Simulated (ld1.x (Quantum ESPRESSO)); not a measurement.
**Pseudopotential generation for Ce**

System: cerium (Ce, Z = 58), core [Kr] 4d10 4f1, reference valence 5s2 5p6 5d1 6s1.5 6p0 (an ion of charge +0.5), valence charge 11.
Method: RRKJ potential, LDA (PZ), fully relativistic, made with ld1.x (Quantum ESPRESSO) 7.5.

The input:
```
 &input
   title='Ce', zed=58., rel=2, dft='PZ', iswitch=3,
   config='[Xe] 4f1 5d1 6s1.5 6p0', rel_dist='average',
   nld=5, rlderiv=2.55, eminld=-5.0, emaxld=5.0, deld=0.02
 /
 &inputp
   pseudotype=2, tm=.false., rho0=0.01, lloc=2,
   nlcc=.false.,
   file_pseudopw='Ce.UPF', file_wfcaegen='ae.wfc', file_wfcncgen='nc.wfc', file_beta='beta', file_chi='chi'
 /
3
5S  1  0   2.00   0.00  0.70  0.70  0.0
5P  2  1   6.00   0.00  1.55  1.55  0.0
5D  3  2   1.00   0.00  2.35  2.35  0.0
 &test
   configts(1)='5s2 5p6 5d1 6s1.5 6p0'
 /
```

Run as:
```bash
ld1.x < Ce.in > Ce.out
```

Log:
```
     Program LD1 v.7.5
     --------------------------- All-electron run ----------------------------

     Ce
     dirac relativistic calculation

     atomic number is 58.00
     dft =PZ   lsd =0 sic =0 latt =0  beta=0.20 tr2=1.0E-14
     Exchange-correlation= PZ
                           (   1   1   0   0   0   0   0)
     mesh =1255 r(mesh) = 100.94310 a.u. xmin = -7.00 dx = 0.01250
     1 Ry =  13.60569312 eV, c = 137.03599908

     n l j   nl                  e(Ry)          e(Ha)          e(eV)
     Spin orbit split results
     1 0 0.5 1S 1( 2.00)     -2954.4689     -1477.2345    -40197.5977
     2 0 0.5 2S 1( 2.00)      -473.1155      -236.5578     -6437.0646
     2 1 0.5 2P 1( 2.00)      -446.8897      -223.4449     -6080.2447
     2 1 1.5 2P 1( 4.00)      -414.1067      -207.0533     -5634.2084
     3 0 0.5 3S 1( 2.00)      -102.0099       -51.0050     -1387.9155
     3 1 0.5 3P 1( 2.00)       -90.8831       -45.4415     -1236.5270
     3 1 1.5 3P 1( 4.00)       -84.4441       -42.2221     -1148.9210
     4 0 0.5 4S 1( 2.00)       -20.7808       -10.3904      -282.7378
     4 1 0.5 4P 1( 2.00)       -16.6490        -8.3245      -226.5214
     4 1 1.5 4P 1( 4.00)       -15.2559        -7.6280      -207.5673
     3 2 1.5 3D 1( 4.00)       -64.9203       -32.4602      -883.2857
     3 2 2.5 3D 1( 6.00)       -63.5361       -31.7680      -864.4524
     5 0 0.5 5S 1( 2.00)        -3.1991        -1.5995       -43.5257
     5 1 0.5 5P 1( 2.00)        -2.0646        -1.0323       -28.0905
     5 1 1.5 5P 1( 4.00)        -1.8585        -0.9293       -25.2865
     4 2 1.5 4D 1( 4.00)        -8.4617        -4.2309      -115.1276
     4 2 2.5 4D 1( 6.00)        -8.2178        -4.1089      -111.8090
     4 3 2.5 4F 1( 0.43)        -0.6358        -0.3179        -8.6507
     4 3 3.5 4F 1( 0.57)        -0.6112        -0.3056        -8.3161
     5 2 1.5 5D 1( 0.40)        -0.4401        -0.2200        -5.9876
     5 2 2.5 5D 1( 0.60)        -0.4242        -0.2121        -5.7711
     6 0 0.5 6S 1( 1.50)        -0.4591        -0.2295        -6.2460
     6 1 0.5 6P 1( 0.00)        -0.2657        -0.1329        -3.6151
     6 1 1.5 6P 1( 0.00)        -0.2469        -0.1234        -3.3590
     Averaged results
     1 0     1S 1( 2.00)     -2954.4689     -1477.2345    -40197.5977
     2 0     2S 1( 2.00)      -473.1155      -236.5578     -6437.0646
     2 1     2P 1( 6.00)      -425.0344      -212.5172     -5782.8871
     3 0     3S 1( 2.00)      -102.0099       -51.0050     -1387.9155
     3 1     3P 1( 6.00)       -86.5904       -43.2952     -1178.1230
     4 0     4S 1( 2.00)       -20.7808       -10.3904      -282.7378
     4 1     4P 1( 6.00)       -15.7203        -7.8601      -213.8853
     3 2     3D 1(10.00)       -64.0898       -32.0449      -871.9857
     5 0     5S 1( 2.00)        -3.1991        -1.5995       -43.5257
     5 1     5P 1( 6.00)        -1.9272        -0.9636       -26.2211
     4 2     4D 1(10.00)        -8.3154        -4.1577      -113.1365
     4 3     4F 1( 1.00)        -0.6218        -0.3109        -8.4595
     5 2     5D 1( 1.00)        -0.4305        -0.2153        -5.8577
     6 0     6S 1( 1.50)        -0.4591        -0.2295        -6.2460
     6 1     6P 1( 0.00)        -0.2532        -0.1266        -3.4444

     final scf error:  5.9E-15 reached in  27 iterations

     Etot =  -17717.029760 Ry,   -8858.514880 Ha, -241052.469966 eV

     Ekin =   19004.714457 Ry,    9502.357228 Ha,  258572.312790 eV
     Encl =  -43156.399196 Ry,  -21578.199598 Ha, -587172.723749 eV
     Eh   =    6841.312339 Ry,    3420.656170 Ha,   93080.796244 eV
     Exc  =    -406.657360 Ry,    -203.328680 Ha,   -5532.855250 eV

     normalization and overlap integrals

     s(1S/1S) =  1.000000  <r> =   0.0246  <r2> =    0.0008  r(max) =   0.0158
     s(2S/2S) =  1.000000  <r> =   0.1048  <r2> =    0.0130  r(max) =   0.0887
     s(2P/2P) =  1.000000  <r> =   0.0880  <r2> =    0.0095  r(max) =   0.0682
     s(2P/2P) =  1.000000  <r> =   0.0942  <r2> =    0.0108  r(max) =   0.0735
     s(3S/3S) =  1.000000  <r> =   0.2787  <r2> =    0.0889  r(max) =   0.2565
     s(3P/3P) =  1.000000  <r> =   0.2683  <r2> =    0.0837  r(max) =   0.2410
     s(3P/3P) =  1.000000  <r> =   0.2805  <r2> =    0.0912  r(max) =   0.2534
     s(4S/4S) =  1.000000  <r> =   0.6376  <r2> =    0.4591  r(max) =   0.5928
     s(4P/4P) =  1.000000  <r> =   0.6563  <r2> =    0.4902  r(max) =   0.6002
     s(4P/4P) =  1.000000  <r> =   0.6839  <r2> =    0.5320  r(max) =   0.6310
     s(3D/3D) =  1.000000  <r> =   0.2515  <r2> =    0.0747  r(max) =   0.2023
     s(3D/3D) =  1.000000  <r> =   0.2553  <r2> =    0.0768  r(max) =   0.2074
     s(5S/5S) =  1.000000  <r> =   1.5153  <r2> =    2.5813  r(max) =   1.3697
     s(5P/5P) =  1.000000  <r> =   1.7015  <r2> =    3.2824  r(max) =   1.4949
     s(5P/5P) =  1.000000  <r> =   1.7856  <r2> =    3.6169  r(max) =   1.5715
     s(4D/4D) =  1.000000  <r> =   0.7392  <r2> =    0.6341  r(max) =   0.6470
     s(4D/4D) =  1.000000  <r> =   0.7490  <r2> =    0.6508  r(max) =   0.6551
     s(4F/4F) =  1.000000  <r> =   1.0927  <r2> =    1.5810  r(max) =   0.7061
     s(4F/4F) =  1.000000  <r> =   1.1049  <r2> =    1.6202  r(max) =   0.7150
     s(5D/5D) =  1.000000  <r> =   2.7939  <r2> =    9.2710  r(max) =   2.1480
     s(5D/5D) =  1.000000  <r> =   2.8513  <r2> =    9.6594  r(max) =   2.1751
     s(6S/6S) =  1.000000  <r> =   4.1063  <r2> =   18.9601  r(max) =   3.5861
     s(6P/6P) =  1.000000  <r> =   5.1082  <r2> =   29.4438  r(max) =   4.4351
     s(6P/6P) =  1.000000  <r> =   5.3306  <r2> =   32.0361  r(max) =   4.6625

     ------------------------ End of All-electron run ------------------------

     --------------------- Generating NC pseudopotential ---------------------

      Generating local pot.: lloc=2, j= 1.50, matching radius rcloc =   2.3500

      Generating local pot.: lloc=2, j= 2.50, matching radius rcloc =   2.3500

     Fully relativistic calculation: |psi|^2

     Wfc 5S LC norm =  0.99978659 SC norm =  0.00021272 missing  0.00000069

     Wfc 5P LC norm =  0.99982996 SC norm =  0.00016959 missing  0.00000044

     Wfc 5P LC norm =  0.99984465 SC norm =  0.00015294 missing  0.00000242

      Wfc   5S  rcut= 0.697  Estimated cut-off energy=      139.93 Ry
      Using 4 Bessel functions for this wfc, rho(0) = 0.010
     l=   0 Node at 0.14256703
      This function has    1 nodes for 0 < r <    0.697

 %%%%%%%%%%%%%%%%%%%%%%%%%%%%%%%%%%%%%%%%%%%%%%%%%%%%%%%%%%%%%%%%%%%%%%%%%%%%%%
     Error in routine compute_phi (1):
     phi has nodes before r_c
 %%%%%%%%%%%%%%%%%%%%%%%%%%%%%%%%%%%%%%%%%%%%%%%%%%%%%%%%%%%%%%%%%%%%%%%%%%%%%%

     stopping ...
```

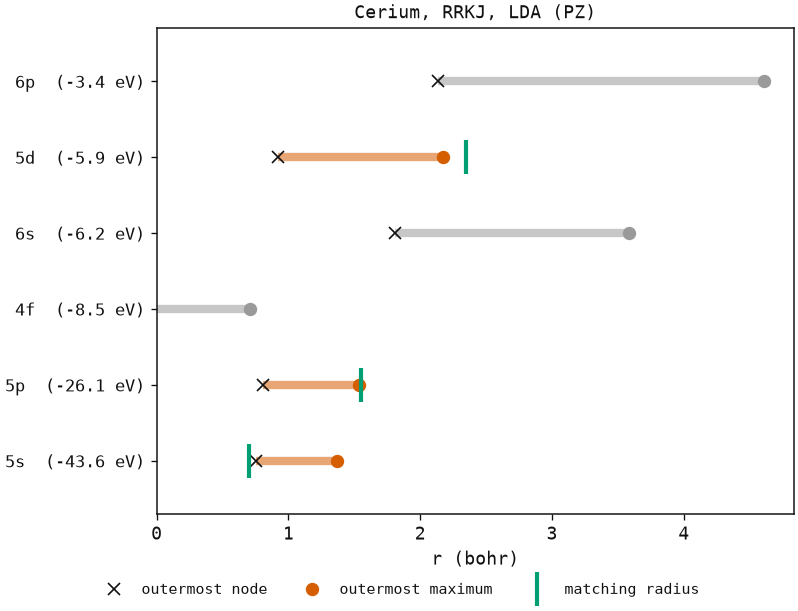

**Figure 1.** Outer shells of the all-electron reference atom: each bar runs from the outermost node (or the nucleus) to the outermost maximum of u(r); the tick is the radius chosen for the pseudo-wave. Shells without a tick have no pseudo-wave of their own. Levels, nodes and maxima are from ld1.x, scalar-relativistic.

- Radii against the shells: 5s: 0.70 bohr, inside the outermost node; 5p: 1.55 bohr, outside the maximum; 5d: 2.35 bohr, outside the maximum.

What the run reported:

```tsv
quantity	value
outcome	ended with an error
hardware	1 CPU thread, shared host
```

Diagnosis:

The generator stopped with the message “compute_phi: phi has nodes before r_c”. In words: the RRKJ expansion in Bessel functions gave a pseudo-wave with a node inside its radius. The 5s radius (0.700 bohr) lies inside the outermost all-electron node (0.753 bohr). The open f shell is frozen into the core, so the potential fits one valence alone and carries no f magnetism.

The calculation behind this lasted 0.15 s of wall time on one thread (processor not recorded).
